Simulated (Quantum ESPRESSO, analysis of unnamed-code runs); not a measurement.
**LiF (Fm-3m):H_F (0), modes by finite differences (Quantum ESPRESSO)**

Aim: the highest vibrational modes at H_F in LiF (Fm-3m), charge 0, from forces under small displacements. Model: a cell of 64 host atoms with 1 F taken out and 1 H put in.

Program: Quantum ESPRESSO 7.5. Level of theory: Quantum ESPRESSO plane-wave DFT, PBE, GBRV 1.5 PBE potentials; relaxation and finite-displacement force constants of a defect supercell. Results are calculated unless marked as measured.

## 1. The structure

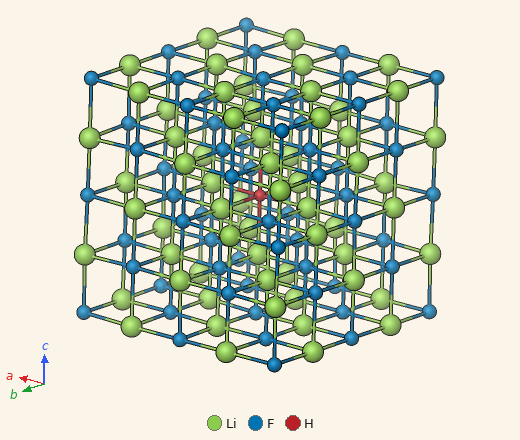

Start, viewed from a free direction; lithium green, fluorine blue, hydrogen red. Some periodic images of atoms are drawn too.

The cell holds 64 atoms: 32 Li, 31 F and 1 H. Cell: a = 8.130 Å, b = 8.130 Å, c = 8.130 Å, α = 90.0°, β = 90.0°, γ = 90.0°. It derives from LiF. Nearest the centre at fractional (0.250, 0.500, 0.500): H31 at 0.01 Å, Li12 at 2.02 Å, Li27 at 2.03 Å, Li57 at 2.03 Å, Li19 at 2.03 Å, Li28 at 2.04 Å, Li25 at 2.04 Å, F53 at 2.84 Å.

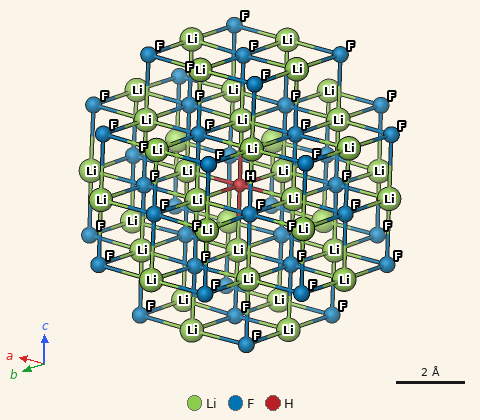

The atoms within 5 Å of the centre.

The host's cell was relaxed beforehand at this level; the supercell's shortest repeat is 8.1 Å, and it is sampled at the zone centre.

## 2. Relaxation

Harmonic modes want a structure without forces; the start is slightly displaced and has no symmetry.

pw.in

```
&CONTROL
  calculation = 'relax'
  prefix = 'pwscf'
  outdir = './tmp'
  pseudo_dir = './pseudo'
  tprnfor = .true.
  disk_io = 'low'
  nstep = 90
  forc_conv_thr = 0.00047
  etot_conv_thr = 0.0001
/
&SYSTEM
  ibrav = 0
  nat = 64
  ntyp = 3
  ecutwfc = 45
  ecutrho = 360
  nbnd = 165
  occupations = 'smearing'
  smearing = 'fd'
  degauss = 0.00073499
  nosym = .true.
/
&ELECTRONS
  conv_thr = 6d-08
  electron_maxstep = 100
  mixing_beta = 0.5
/
&IONS
  ion_dynamics = 'bfgs'
/
ATOMIC_SPECIES
Li     6.9400 li_pbe_v1.4.uspp.F.UPF
F     18.9984 f_pbe_v1.4.uspp.F.UPF
H      1.0080 h_pbe_v1.4.uspp.F.UPF
CELL_PARAMETERS angstrom
   8.1304333853    0.0000000000    0.0000000000
   0.0000000000    8.1304333853    0.0000000000
   0.0000000000    0.0000000000    8.1304333853
ATOMIC_POSITIONS crystal
Li     0.0000022695    0.0005511616   -0.0005057624
Li    -0.0016430708    0.2491611687    0.2481704913
Li     0.2501109601    0.0024725900    0.2490919183
Li     0.2488552734    0.2509037194    0.0006584280
F      0.0001944809   -0.0017166392    0.2499460327
F      0.0012827788    0.2475200316   -0.0008442645
F      0.2464923959   -0.0023790941   -0.0033978540
F      0.2495662756    0.2476616625    0.2505004611
Li     0.0002891932   -0.0003448727    0.4953567794
Li    -0.0009938454    0.2499105196    0.7502090460
Li     0.2471770218   -0.0008814166    0.7481947105
Li     0.2485077599    0.2519572732    0.4985101630
F     -0.0000599999    0.0016316286    0.7489233038
F     -0.0002060812    0.2502037975    0.5001176723
F      0.2477398699    0.0001404726    0.5025069206
F      0.2471456417    0.2515854924    0.7502201986
Li    -0.0011834616    0.5036906087    0.0014063083
Li    -0.0022125922    0.7501374765    0.2510639462
Li     0.2496517121    0.5012599149    0.2498772809
Li     0.2512310184    0.7526539592   -0.0012465429
F      0.0003747745    0.4991452345    0.2502348001
F     -0.0021902791    0.7489312348   -0.0003619659
F      0.2516581475    0.5021128431   -0.0024418030
F      0.2485339483    0.7511934851    0.2463241447
Li    -0.0008545114    0.4998205134    0.5023190922
Li     0.0012718951    0.7493963174    0.7493200069
Li     0.2495384095    0.5028107900    0.7492103282
Li     0.2494397339    0.7506504987    0.4997771882
F     -0.0003639736    0.4979446351    0.7499787438
F     -0.0008183719    0.7521514126    0.5012048961
H      0.2499554570    0.5012331096    0.4993729678
F      0.2519410891    0.7499900382    0.7510762938
Li     0.4976184051    0.0006395970   -0.0031146017
Li     0.4962449807    0.2494382645    0.2483397055
Li     0.7503026643    0.0041413966    0.2484655372
Li     0.7488488739    0.2503789539    0.0009095701
F      0.4996745449   -0.0003799250    0.2512959880
F      0.5009591881    0.2480929507   -0.0001460832
F      0.7500651014   -0.0019454399    0.0004793824
F      0.7484171388    0.2517933854    0.2503556008
Li     0.5001647633   -0.0010904001    0.4997811744
Li     0.4963143177    0.2479126436    0.7506694104
Li     0.7460729639    0.0015619251    0.7467785915
Li     0.7513961221    0.2484401255    0.5014371763
F      0.5002415945   -0.0028353377    0.7523045796
F      0.5026598345    0.2498785952    0.4994946464
F      0.7497050582   -0.0017990781    0.5020268048
F      0.7489984078    0.2499055578    0.7485364315
Li     0.4988449452    0.4976426992    0.0023191924
Li     0.4997157207    0.7517820482    0.2500245828
Li     0.7487188810    0.4993972918    0.2489664185
Li     0.7500146839    0.7493076627   -0.0005533316
F      0.4974566399    0.4985114337    0.2530516040
F      0.4987616283    0.7480552812    0.0006223401
F      0.7525963048    0.4973174413   -0.0003847061
F      0.7488339135    0.7467510598    0.2513558811
Li     0.4999567478    0.5001318045    0.4986120454
Li     0.5008390404    0.7490050395    0.7497363550
Li     0.7479553474    0.4977563876    0.7524639496
Li     0.7490644323    0.7505381270    0.4999376593
F      0.4991861223    0.4990628526    0.7511624520
F      0.4994430784    0.7497205986    0.5000409970
F      0.7521705639    0.5012554884    0.5007058669
F      0.7489602558    0.7474503781    0.7517518069
K_POINTS gamma
```

On the command line:

```bash
$ OMP_NUM_THREADS=1 mpirun -n 4 pw.x -in pw.in > pw.out
```

The program printed:

```text
[shortened: banners, details of potentials and solvers, and blank lines are left out]
     gamma-point specific algorithms are used
     one sub-group per band group will be used
     scalapack distributed-memory algorithm (size of sub-group:  2*  2 procs)
     bravais-lattice index     =            0
     lattice parameter (alat)  =      15.3643  a.u.
     unit-cell volume          =    3626.9176 (a.u.)^3
     number of atoms/cell      =           64
     number of atomic types    =            3
     number of electrons       =       314.00
     number of Kohn-Sham states=          165
     kinetic-energy cutoff     =      45.0000  Ry
     charge density cutoff     =     360.0000  Ry
     scf convergence threshold =      6.0E-08
     mixing beta               =       0.5000
     number of iterations used =            8  plain     mixing
     energy convergence thresh.=      1.0E-04
     force convergence thresh. =      4.7E-04
     Exchange-correlation=  SLA  PW   PBX  PBC
                           (   1   4   3   4   0   0   0)
     nstep                     =           90
     crystal axes: (cart. coord. in units of alat)
               a(1) = (   1.000000   0.000000   0.000000 )
               a(2) = (   0.000000   1.000000   0.000000 )
               a(3) = (   0.000000   0.000000   1.000000 )
     PseudoPot. # 1 for Li read from file:
     li_pbe_v1.4.uspp.F.UPF
     Pseudo is Ultrasoft, Zval =  3.0
     PseudoPot. # 2 for F  read from file:
     f_pbe_v1.4.uspp.F.UPF
     Pseudo is Ultrasoft, Zval =  7.0
     PseudoPot. # 3 for H  read from file:
     h_pbe_v1.4.uspp.F.UPF
     Pseudo is Ultrasoft, Zval =  1.0
     atomic species   valence    mass     pseudopotential
     Li                3.00     6.94000     Li( 1.00)
     F                 7.00    18.99840     F ( 1.00)
     H                 1.00     1.00800     H ( 1.00)
     No symmetry found
     site n.     atom                  positions (alat units)
         1        Li     tau(   1) = (   0.0000023   0.0005512  -0.0005058  )
         2        Li     tau(   2) = (  -0.0016431   0.2491612   0.2481705  )
         3        Li     tau(   3) = (   0.2501110   0.0024726   0.2490919  )
         4        Li     tau(   4) = (   0.2488553   0.2509037   0.0006584  )
[...]
number of k points=     1  Fermi-Dirac smearing, width (Ry)=  0.0007
                       cart. coord. in units 2pi/alat
        k(    1) = (   0.0000000   0.0000000   0.0000000), wk =   2.0000000
     Dense  grid:   209175 G-vectors     FFT dimensions: (  96,  96,  96)
     Smooth grid:    74047 G-vectors     FFT dimensions: (  72,  72,  72)
     starting charge     299.5762, renormalised to     314.0000
     Self-consistent Calculation
     iteration #  1     ecut=    45.00 Ry     beta= 0.50
     total energy              =   -1979.87702196 Ry
     estimated scf accuracy    <       1.27790842 Ry
     iteration #  2     ecut=    45.00 Ry     beta= 0.50
     total energy              =   -1979.98247938 Ry
     estimated scf accuracy    <       0.15917854 Ry
     iteration #  3     ecut=    45.00 Ry     beta= 0.50
     total energy              =   -1979.98656891 Ry
     estimated scf accuracy    <       0.02508196 Ry
[...]
estimated scf accuracy    <       0.00012482 Ry
     iteration #  8     ecut=    45.00 Ry     beta= 0.50
     total energy              =   -1979.99168768 Ry
     estimated scf accuracy    <       0.00000121 Ry
     iteration #  9     ecut=    45.00 Ry     beta= 0.50
     total energy              =   -1979.99168862 Ry
     estimated scf accuracy    <       0.00000023 Ry
     iteration # 10     ecut=    45.00 Ry     beta= 0.50
     End of self-consistent calculation
          k = 0.0000 0.0000 0.0000 (  9307 PWs)   bands (ev):
   -40.4709 -40.4555 -40.4407 -40.4375 -40.4278 -40.4252 -40.4159 -40.4091
   -40.4032 -40.3997 -40.3789 -40.3694 -40.3651 -40.3605 -40.3568 -40.3485
   -40.3446 -40.3368 -40.3328 -40.3255 -40.3158 -40.3099 -40.3049 -40.3024
   -40.2947 -40.2914 -40.2877 -40.2760 -40.2657 -40.2521 -40.2455 -40.2304
[...]
the Fermi energy is     4.9028 ev
!    total energy              =   -1979.99168868 Ry
     estimated scf accuracy    <          4.6E-09 Ry
     smearing contrib. (-TS)   =       0.00000000 Ry
     internal energy E=F+TS    =   -1979.99168868 Ry
     The total energy is F=E-TS. E is the sum of the following terms:
     one-electron contribution =    -892.13124318 Ry
     hartree contribution      =     566.45260969 Ry
     xc contribution           =    -404.82274308 Ry
     ewald contribution        =   -1249.49031211 Ry
     convergence has been achieved in  10 iterations
     Forces acting on atoms (cartesian axes, Ry/au):
     atom    1 type  1   force =    -0.00130876   -0.00199443   -0.00283720
     atom    2 type  1   force =     0.00085188    0.00278885    0.00151857
     atom    3 type  1   force =    -0.00098476   -0.00450189    0.00056944
     atom    4 type  1   force =    -0.00234219    0.00051231   -0.00395970
[...]
Total force =     0.035323     Total SCF correction =     0.000048
     BFGS Geometry Optimization
     Energy error            =      1.2E-03 Ry
     Gradient error          =      6.4E-03 Ry/Bohr
     number of scf cycles    =   1
     number of bfgs steps    =   0
     energy             new  =   -1979.9916886823 Ry
     new trust radius        =       0.0089339584 bohr
     new conv_thr            =       0.0000000600 Ry
ATOMIC_POSITIONS (crystal)
Li              -0.0000829122        0.0004213524       -0.0006904243
Li              -0.0015876253        0.2493426835        0.2482693286
Li               0.2500468663        0.0021795799        0.2491289811
Li               0.2487028298        0.2509370634        0.0004007068
[...]
Self-consistent Calculation
[...]
k = 0.0000 0.0000 0.0000 (  9307 PWs)   bands (ev):
[...]
the Fermi energy is     4.9133 ev
!    total energy              =   -1979.99666404 Ry
[...]
convergence has been achieved in   5 iterations
     Forces acting on atoms (cartesian axes, Ry/au):
[...]
Total force =     0.002404     Total SCF correction =     0.000052
[...]
number of scf cycles    =  12
     number of bfgs steps    =  11
     energy             old  =   -1979.9966456658 Ry
     energy             new  =   -1979.9966640434 Ry
     CASE: energy            _new < energy            _old
     new trust radius        =       0.0032022335 bohr
[...]
ATOMIC_POSITIONS (crystal)
[...]
Self-consistent Calculation
     iteration #  1     ecut=    45.00 Ry     beta= 0.50
     total energy              =   -1979.99668011 Ry
     estimated scf accuracy    <       0.00000576 Ry
     iteration #  2     ecut=    45.00 Ry     beta= 0.50
     total energy              =   -1979.99668045 Ry
     estimated scf accuracy    <       0.00000055 Ry
     iteration #  3     ecut=    45.00 Ry     beta= 0.50
     total energy              =   -1979.99668055 Ry
     estimated scf accuracy    <       0.00000003 Ry
     iteration #  4     ecut=    45.00 Ry     beta= 0.50
     total energy              =   -1979.99668056 Ry
     estimated scf accuracy    <          5.2E-09 Ry
     iteration #  5     ecut=    45.00 Ry     beta= 0.50
     End of self-consistent calculation
          k = 0.0000 0.0000 0.0000 (  9307 PWs)   bands (ev):
   -40.4046 -40.3758 -40.3749 -40.3727 -40.3724 -40.3715 -40.3666 -40.3613
   -40.3601 -40.3599 -40.3592 -40.3583 -40.3582 -40.3566 -40.3559 -40.3540
   -40.3537 -40.3522 -40.3516 -40.3451 -40.3448 -40.3442 -40.3440 -40.3439
   -40.3436 -40.3422 -40.3183 -40.3092 -40.3088 -40.3074 -40.3014 -40.3003
[...]
the Fermi energy is     4.9133 ev
!    total energy              =   -1979.99668056 Ry
     estimated scf accuracy    <          4.0E-10 Ry
     smearing contrib. (-TS)   =       0.00000000 Ry
     internal energy E=F+TS    =   -1979.99668056 Ry
     The total energy is F=E-TS. E is the sum of the following terms:
     one-electron contribution =    -891.66208732 Ry
     hartree contribution      =     566.19419068 Ry
     xc contribution           =    -404.81867749 Ry
     ewald contribution        =   -1249.71010642 Ry
     convergence has been achieved in   5 iterations
     Forces acting on atoms (cartesian axes, Ry/au):
     atom    1 type  1   force =     0.00002188    0.00017956   -0.00003461
     atom    2 type  1   force =    -0.00015103   -0.00005522    0.00003575
     atom    3 type  1   force =     0.00015371   -0.00012735    0.00023763
     atom    4 type  1   force =    -0.00002810    0.00007649   -0.00006714
[...]
Total force =     0.001821     Total SCF correction =     0.000052
     Energy error            =      1.7E-05 Ry
     Gradient error          =      4.0E-04 Ry/Bohr
     bfgs converged in  13 scf cycles and  12 bfgs steps
     (criteria: energy <  1.0E-04 Ry, force <  4.7E-04 Ry/Bohr)
     End of BFGS Geometry Optimization
     Final energy             =   -1979.9966805561 Ry
Begin final coordinates
ATOMIC_POSITIONS (crystal)
Li              -0.0007105781       -0.0003754004       -0.0002886104
Li              -0.0001907829        0.2503375678        0.2500217282
Li               0.2492546961       -0.0000284132        0.2495423755
Li               0.2492272657        0.2498459661       -0.0002037299
[...]
End final coordinates
   JOB DONE.
```

The job ended after 2.6 min (4 MPI ranks of Arm Neoverse V1, shared host; peak memory 0.63 GiB).

[end of part 1 of 2]

[Logs are printed without paths, hosts, clocks, repeated set-up lines and the standing remarks that a program may print on its own settings, such as how far it seeks lower states.]

[Hosts, paths, dates, database ids (printed as entryN), source tags and the programs' standing remarks are cut or masked in the printed files.]
